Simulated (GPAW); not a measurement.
# C2 in line between two C chains: current against bias, fitted and tested on a withheld row

System: C2 in line between two C chains, 14 C in the cell. Cell as run: a = 9.000, b = 9.000, c = 17.880 Å, angles 90.0, 90.0, 90.0°, 14 atoms. From the study “Ballistic transport through C2 in line between two C chains, cheap and dear”.

Method: GPAW LCAO, PAW setups; Landauer transmission from Green's functions with principal layers (ASE), zero bias; GPAW LCAO, PAW setups; Landauer transmission from Green's functions with principal layers (ASE), zero bias (GPAW 26.7.0). Settings shared by all rows: DZP basis, PBE, grid spacing 0.2 Å, smearing width 0.1 eV, energies (-2, 2, 0.05) eV, broadening 0.0001 eV, 1×1×4 SCF mesh, 22 k-points along the leads, period 5.12 Å, temperature 500 K. The geometry was built from estimated bond lengths and not relaxed, so the numbers describe this model structure. The currents use the zero-bias T(E) throughout, which holds only while the bias is small against the distance to the nearest feature.

Current through one cell, from the zero-bias transmission. not self-consistent under bias; the bias window is split evenly.

The table, with one value held back:

```tsv
bias (V)	current (μA)
0.1	15.4
0.2	30.9
0.5	?
1	154.4
1.5	231.6
2	308.8
```

Fit the rows given and predict the current at bias = 0.5 V.

**Law.** With a transmission fixed at zero bias and a window split evenly, the current is odd in the bias: the first term is the conductance and the next ones follow the change of the transmission across the window. In symbols, I = c1 V + c3 V³ + c5 V⁵, with current in μA.

**Fit.** Least squares on 5 rows gives c1 = 154.399, c3 = 4.7168e-4 and c5 = -8.6129e-5.

```tsv
bias (V)	computed	fit	computed − fit
0.1	15.4	15.44	-0.04
0.2	30.9	30.88	0.02
1	154.4	154.40	0.00
1.5	231.6	231.60	0.00
2	308.8	308.80	0.00
```

In this fit the linear term is a conductance of 1.99 G₀ (G₀ = 77.48 μS).

**Prediction.** At bias = 0.5 V the law predicts 77.20 μA. The computed value is 77.2 μA, within one unit of its last digit of the prediction. The row lies between fitted rows, so this is an interpolation. The miss is of the size of the rounding of the printed values.

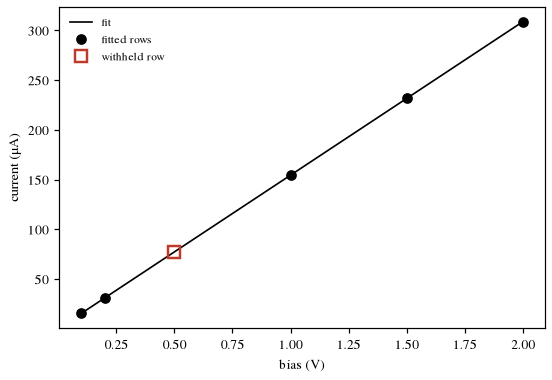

The rows, the fitted law and the withheld row.

Cost of the run (GPAW, transmission, PBE, LCAO, C, 14 atoms, k-mesh 1×1×4, basis dzp, transverse mesh 1×1): 35 s of wall time on 1 thread of Arm Neoverse N1, shared host.

[Logs are printed without paths, hosts, clocks, repeated set-up lines and the standing remarks that a program may print on its own settings, such as how far it seeks lower states.]

[Hosts, paths, dates, database ids (printed as entryN), source tags and the programs' standing remarks are cut or masked in the printed files.]
